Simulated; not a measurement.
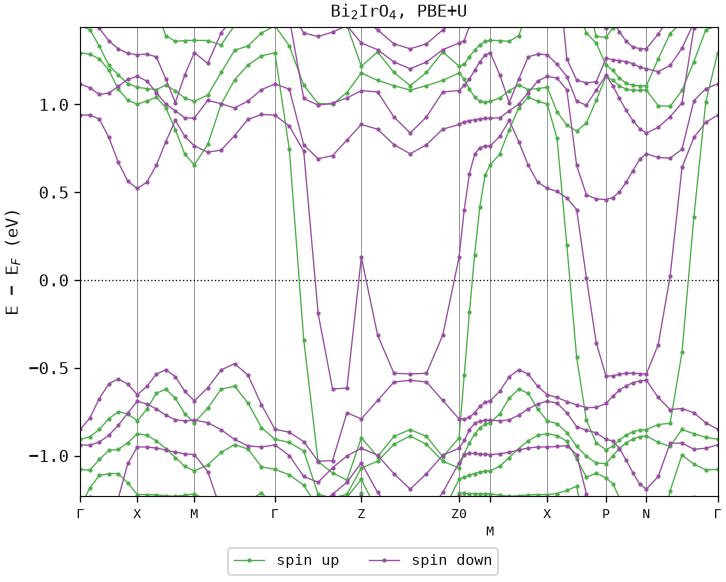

Band structure. Energies are counted from the Fermi level. The path runs straight from each named point to the next. The path has few k points, so lines between them are rough.

**Which Bravais lattice do the labels of the path belong to?**

A body-centred tetragonal lattice: the path Γ–X–M–Γ–Z–Z0–M–X–P–N–Γ runs through the special points of its Brillouin zone.

The material is Bi2IrO4, space group I4 (No. 79), 14 atoms in the cell, a structure borrowed from another compound, cell charge +1 e; a = 5.83 Å, b = 6.69 Å, c = 6.69 Å, α = 100.96°, β = 115.85°, γ = 64.15°.

Level of theory: DFT with PBE, PAW plane waves, U = 4.72 eV, J = 1 eV on Ir d, spin-polarised, 4×4×4 k mesh, 420 eV cutoff.

**Does this material conduct, going by its bands?**

A metal: bands cross the Fermi level along this path.

**Which levels at X lie nearest to the Fermi level?**

At X the nearest levels lie 0.65 eV below and 0.52 eV above the Fermi level.

The structure was built from a prototype or by substitution, so it need not be a known phase. The atoms aren't at rest in this cell (largest force 1.5 eV/Å), so the relaxed material can differ. The cell carries a charge of +1 e on a uniform background. Spin-orbit coupling is left out, which matters for Bi and Ir.

Timing: the run behind this (14 atoms in its input) needed 10 min (wall time) on 2 threads (processor not recorded). The program was a development build.
